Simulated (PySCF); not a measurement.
Single-point calculation of C$_{2}$H$_{4}$F$_{2}$ (charge −1)

System: C$_{2}$H$_{4}$F$_{2}$, charge −1, multiplicity 2.
Method: SCS-MP2/def2-SVPD, UHF (PySCF 2.14.0).

The geometry is that of the parent species in another charge or spin state. The geometry comes from this level: PBE0-D4/def2-TZVP.

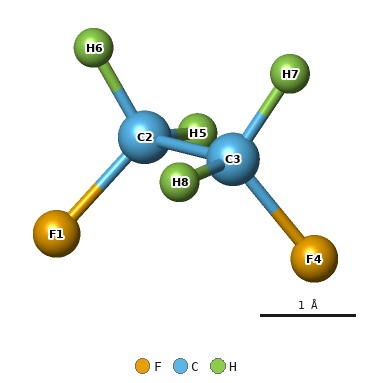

**Figure 1.** The structure as given in the input (ball-and-stick view, seen at a tilt; atoms are numbered from 1 in the order of the input). Bond lengths as drawn: C–C 1.50 Å, C–F 1.38 Å and C–H 1.09 to 1.10 Å.

**Summary**

- outcome: converged
- total energy: −277.311912 hartree
- SCF energy: −276.637091 hartree
- correlation energy: −0.674821 hartree
- basis functions: 118
- ⟨S²⟩: 0.751
- hardware: 1 thread of Arm Neoverse V1, 24 GiB of memory available, shared host
- wall time: 11 s
- peak memory: 0.41 GiB

**Remarks**

Further notes kept with the run: dipole of an ion depends on the origin; the logged alpha LUMO, the gap or both are in doubt.

**Input (run.py)**
```python
from pyscf import gto, scf, mp

molecule = gto.M(
    atom='''
F     -1.312370     0.775570     0.874010
C     -0.115750     0.716060     0.193200
C      0.217900    -0.696080    -0.177380
F     -0.618130    -1.153280    -1.172850
H     -0.201180     1.337840    -0.702830
H      0.670250     1.117960     0.841860
H      1.248900    -0.742470    -0.544780
H      0.110390    -1.355610     0.688780
''',
    basis='def2-svpd',
    verbose=4,
    max_memory=1860,
    charge=-1,
    spin=1,
)

calc0 = scf.UHF(molecule)
calc0.conv_tol = 1e-10
calc0.kernel()
if not calc0.converged:
    calc0 = calc0.newton().run(calc0.mo_coeff, calc0.mo_occ)

pt = mp.MP2(calc0, frozen=4).run()
energy = calc0.e_tot + 1.2 * pt.e_corr_os + pt.e_corr_ss / 3
print('Final energy', energy)
```

Run as:
```bash
OMP_NUM_THREADS=1 python run.py
```

**Output**
```
PySCF version 2.14.0

[INPUT] num. atoms = 8
[INPUT] num. electrons = 35
[INPUT] charge = -1
[INPUT] spin (= nelec alpha-beta = 2S) = 1
[INPUT] symmetry False subgroup None
[INPUT] Mole.unit = angstrom
[INPUT] Symbol           X                Y                Z      unit          X                Y                Z       unit  Magmom
[INPUT]  1 F     -1.312370000000   0.775570000000   0.874010000000 AA   -2.480019874095   1.465614890429   1.651639530131 Bohr   0.0
[INPUT]  2 C     -0.115750000000   0.716060000000   0.193200000000 AA   -0.218735798918   1.353157288756   0.365095087266 Bohr   0.0
[INPUT]  3 C      0.217900000000  -0.696080000000  -0.177380000000 AA    0.411771322543  -1.315400560787  -0.335199619975 Bohr   0.0
[INPUT]  4 F     -0.618130000000  -1.153280000000  -1.172850000000 AA   -1.168096409377  -2.179383344938  -2.216365285196 Bohr   0.0
[INPUT]  5 H     -0.201180000000   1.337840000000  -0.702830000000 AA   -0.380175101740   2.528151198488  -1.328156212128 Bohr   0.0
[INPUT]  6 H      0.670250000000   1.117960000000   0.841860000000 AA    1.266588934990   2.112638218219   1.590884835226 Bohr   0.0
[INPUT]  7 H      1.248900000000  -0.742470000000  -0.544780000000 AA    2.360078956969  -1.403064955706  -1.029484998141 Bohr   0.0
[INPUT]  8 H      0.110390000000  -1.355610000000   0.688780000000 AA    0.208606866891  -2.561731631722   1.301605560078 Bohr   0.0

nuclear repulsion = 128.134632121454
number of shells = 50
number of NR pGTOs = 166
number of NR cGTOs = 118
basis = def2-svpd
ecp = {}

******** <class 'pyscf.scf.uhf.UHF'> ********
method = UHF
initial guess = minao
damping factor = 0
level_shift factor = 0
DIIS = <class 'pyscf.scf.diis.CDIIS'>
diis_start_cycle = 1
diis_space = 8
diis_damp = 0
SCF conv_tol = 1e-10
SCF conv_tol_grad = None
SCF max_cycles = 50
direct_scf = True
direct_scf_tol = 1e-13
number electrons alpha = 18  beta = 17
Set gradient conv threshold to 1e-05
init E= -277.048702839167
  alpha nocc = 18  HOMO = 0.0839728681241176  LUMO = 0.114352007841147
  beta  nocc = 17  HOMO = -0.357322700643979  LUMO = 0.0839728681241176

WARN: HOMO 0.0839728681241176 >= LUMO 0.0839728681241176

cycle= 1 E= -276.531709588797  delta_E= 0.517  |g|= 0.46  |ddm|= 44.9
  alpha nocc = 18  HOMO = 0.0867624125380715  LUMO = 0.264598472266916
  beta  nocc = 17  HOMO = -0.335829516568398  LUMO = 0.236223936909163
  HOMO = 0.0867624125381  LUMO = 0.236223936909  gap/eV = 4.06706
cycle= 2 E= -276.604131442323  delta_E= -0.0724  |g|= 0.284  |ddm|= 8.13
  alpha nocc = 18  HOMO = 0.0939112804692588  LUMO = 0.274006695254572
  beta  nocc = 17  HOMO = -0.338867087665151  LUMO = 0.250134462565238
  HOMO = 0.0939112804693  LUMO = 0.250134462565  gap/eV = 4.25105
cycle= 3 E= -276.633003188287  delta_E= -0.0289  |g|= 0.0412  |ddm|= 5.07
  alpha nocc = 18  HOMO = 0.0918360438588426  LUMO = 0.275505234758374
  beta  nocc = 17  HOMO = -0.337446217866252  LUMO = 0.252275229481495
  HOMO = 0.0918360438588  LUMO = 0.252275229481  gap/eV = 4.36577
cycle= 4 E= -276.635588692748  delta_E= -0.00259  |g|= 0.0136  |ddm|= 4.84
  alpha nocc = 18  HOMO = 0.0904387041383607  LUMO = 0.275075802641488
  beta  nocc = 17  HOMO = -0.343047690151077  LUMO = 0.252135145990795
  HOMO = 0.0904387041384  LUMO = 0.252135145991  gap/eV = 4.39998
cycle= 5 E= -276.636370194713  delta_E= -0.000782  |g|= 0.00805  |ddm|= 2.25
  alpha nocc = 18  HOMO = 0.0896537109706177  LUMO = 0.274943104882546
  beta  nocc = 17  HOMO = -0.341629136495729  LUMO = 0.252413668589763
  HOMO = 0.0896537109706  LUMO = 0.25241366859  gap/eV = 4.42892
cycle= 6 E= -276.636866441323  delta_E= -0.000496  |g|= 0.00457  |ddm|= 2.04
  alpha nocc = 18  HOMO = 0.0887008442163895  LUMO = 0.274714467077223
  beta  nocc = 17  HOMO = -0.341663295551548  LUMO = 0.252442532838148
  HOMO = 0.0887008442164  LUMO = 0.252442532838  gap/eV = 4.45564
cycle= 7 E= -276.637066328037  delta_E= -0.0002  |g|= 0.00173  |ddm|= 1.74
  alpha nocc = 18  HOMO = 0.0888621054950587  LUMO = 0.274642463273747
  beta  nocc = 17  HOMO = -0.341098058861509  LUMO = 0.252526742384704
  HOMO = 0.0888621054951  LUMO = 0.252526742385  gap/eV = 4.45354
cycle= 8 E= -276.637088518887  delta_E= -2.22e-05  |g|= 0.000571  |ddm|= 0.771
  alpha nocc = 18  HOMO = 0.0887228121522856  LUMO = 0.274596113003557
  beta  nocc = 17  HOMO = -0.341038486608089  LUMO = 0.252529611223486
  HOMO = 0.0887228121523  LUMO = 0.252529611223  gap/eV = 4.45741
cycle= 9 E= -276.637090359301  delta_E= -1.84e-06  |g|= 0.000203  |ddm|= 0.258
  alpha nocc = 18  HOMO = 0.0886900070840735  LUMO = 0.274584262496385
  beta  nocc = 17  HOMO = -0.341031319450434  LUMO = 0.252533048559328
  HOMO = 0.0886900070841  LUMO = 0.252533048559  gap/eV = 4.45840
cycle= 10 E= -276.637090573479  delta_E= -2.14e-07  |g|= 6.77e-05  |ddm|= 0.0799
  alpha nocc = 18  HOMO = 0.088688558891576  LUMO = 0.274579196600708
  beta  nocc = 17  HOMO = -0.341023772813824  LUMO = 0.252532210253178
  HOMO = 0.0886885588916  LUMO = 0.252532210253  gap/eV = 4.45841
cycle= 11 E= -276.637090595986  delta_E= -2.25e-08  |g|= 2.09e-05  |ddm|= 0.0274
  alpha nocc = 18  HOMO = 0.0886909463628109  LUMO = 0.274578151239455
  beta  nocc = 17  HOMO = -0.341026307494135  LUMO = 0.252531004418917
  HOMO = 0.0886909463628  LUMO = 0.252531004419  gap/eV = 4.45832
cycle= 12 E= -276.637090597918  delta_E= -1.93e-09  |g|= 7.82e-06  |ddm|= 0.00686
  alpha nocc = 18  HOMO = 0.0886905179035002  LUMO = 0.274577893126648
  beta  nocc = 17  HOMO = -0.341026149101227  LUMO = 0.252530647861597
  HOMO = 0.0886905179035  LUMO = 0.252530647862  gap/eV = 4.45832
cycle= 13 E= -276.63709059811  delta_E= -1.92e-10  |g|= 3.56e-06  |ddm|= 0.00179
  alpha nocc = 18  HOMO = 0.0886902389927142  LUMO = 0.274577925067885
  beta  nocc = 17  HOMO = -0.341026395317344  LUMO = 0.252530543346785
  HOMO = 0.0886902389927  LUMO = 0.252530543347  gap/eV = 4.45832
cycle= 14 E= -276.637090598135  delta_E= -2.55e-11  |g|= 1.3e-06  |ddm|= 0.000248
  alpha nocc = 18  HOMO = 0.0886900777119113  LUMO = 0.274577943681121
  beta  nocc = 17  HOMO = -0.341026639099809  LUMO = 0.252530505464792
  HOMO = 0.0886900777119  LUMO = 0.252530505465  gap/eV = 4.45833
```

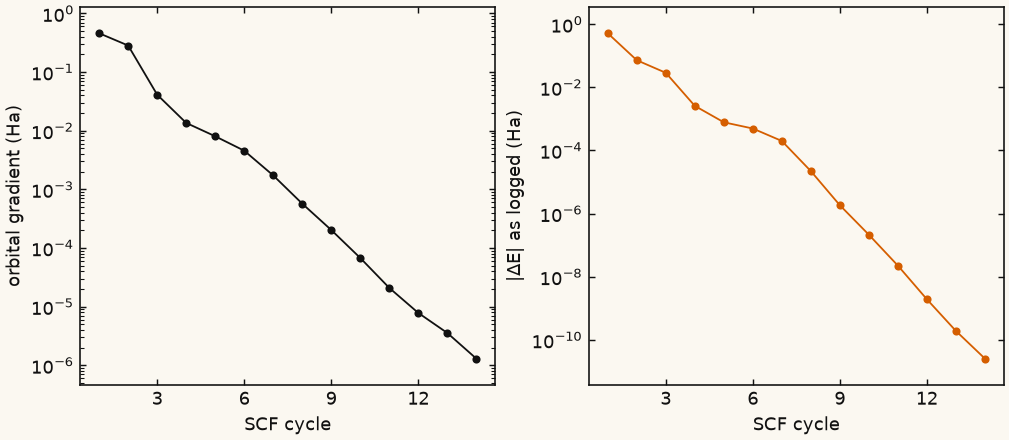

**Figure 2.** Convergence of the self-consistent field: orbital gradient and size of the energy change against the SCF cycle. The residual falls at every step.

```
Extra cycle  E= -276.637090598136  delta_E= -7.96e-13  |g|= 7.43e-07  |ddm|= 0.000101
converged SCF energy = -276.637090598136  <S^2> = 0.75086661  2S+1 = 2.0008664

******** <class 'pyscf.mp.ump2.UMP2'> ********
nocc = (np.int64(14), np.int64(13)), nmo = (114, 114)
frozen orbitals 4
E(UMP2) = -277.329061378106  E_corr = -0.691970779970252
E(SCS-UMP2) = -277.311911558709  E_corr = -0.674820960572562
E_corr(same-spin) = -0.179473817759701
E_corr(oppo-spin) = -0.512496962210552
Final energy -277.3119115587085
```
